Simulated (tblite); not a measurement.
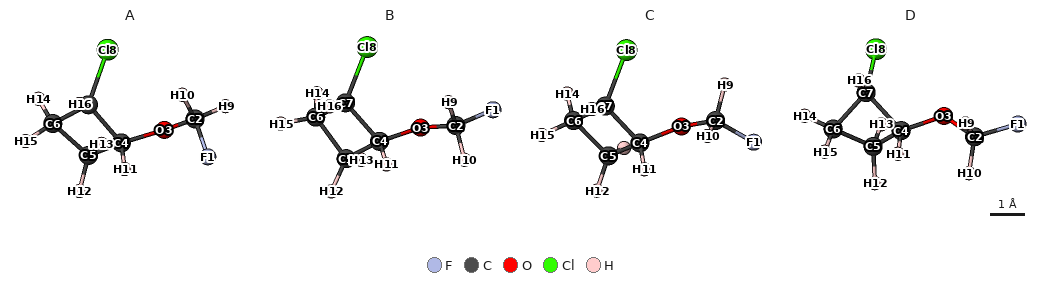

4 geometries from one relaxation of C₅H₈ClFO, in shuffled order. The picture is a ball-and-stick view, seen at a tilt.

Computed with tblite, GFN2-xTB geometry optimisation, gas phase. 

Q: Order the frames from highest to lowest energy.

A: D, B, C, A. They are steps 0, 67, 121, 188, at +1.119 eV, +0.278 eV, +0.183 eV relative to the last. H10 moves most after the best rigid fit: 2.41 Å. By element the largest moves are H 2.41 Å, F 1.57 Å, Cl 1.11 Å, C 0.54 Å, O 0.46 Å. Near-neighbour distances that change, for instance: C2–O3 1.411 → 1.367 Å, O3–C4 1.378 → 1.409 Å, C5–H13 1.114 → 1.086 Å, C5–C6 1.512 → 1.537 Å. Bond angles that change, for instance: F1–C2–H10 114.3° → 105.7°, Cl8–C7–H16 115.2° → 107.0°, C2–O3–C4 107.2° → 115.2°. Groups turn about C2–O3 by about 110°, O3–C4 by about 50°, C5–C6 by about 25°. The energy falls by 1.119 eV in 188 geometry steps. The run took 6.4 s on 1 thread of Intel(R) Xeon(R) Processor @ 2.50GHz, on a shared host.
